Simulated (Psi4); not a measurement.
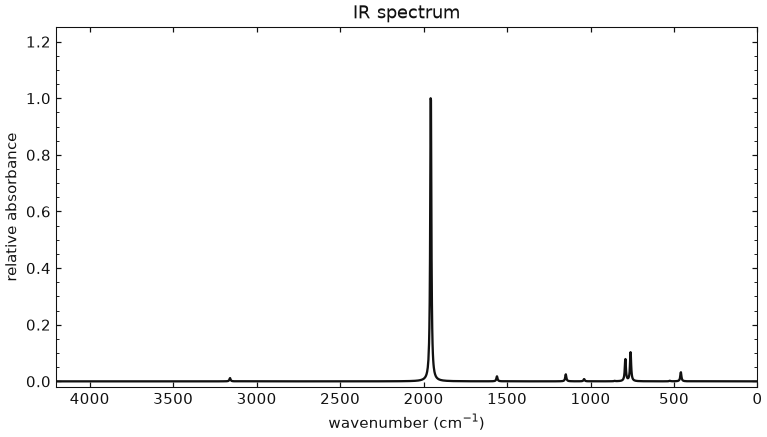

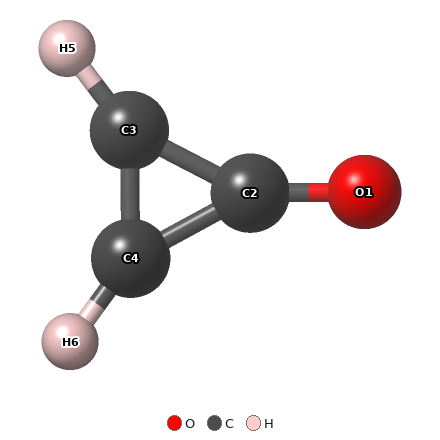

Infrared spectrum of C₃H₂O (2-cyclopropen-1-one), SMILES O=c1cc1. Unscaled harmonic wavenumbers and double-harmonic intensities, r2SCAN/6-311G(d,p), Psi4, at a geometry relaxed at this level, isolated molecule. Lorentzian lines of 8 cm⁻¹ full width. Close modes add up in the curve.

### Which lines are the most intense?

1956.8 cm⁻¹ (605.1 km/mol), 759.9 cm⁻¹ (58.6 km/mol) and 791.3 cm⁻¹ (45.2 km/mol).

### List the modes.

| cm⁻¹ | km/mol |
| --- | --- |
| 458.9 | 18.8 |
| 524.7 | 1.2 |
| 759.9 | 58.6 |
| 791.3 | 45.2 |
| 854.9 | 0.8 |
| 986.3 | 0.0 |
| 1038.3 | 4.7 |
| 1148.1 | 14.3 |
| 1560.4 | 10.2 |
| 1956.8 | 605.1 |
| 3159.5 | 6.7 |
| 3194.4 | 0.1 |

The Psi4 run behind this (6 atoms in its input) took 6.8 min of wall time on one thread of AMD EPYC 7R32 (Zen 2). Command: `psi4 -i c3h2o.dat -o c3h2o.out -n 1`. The host was shared, so the time is rough.
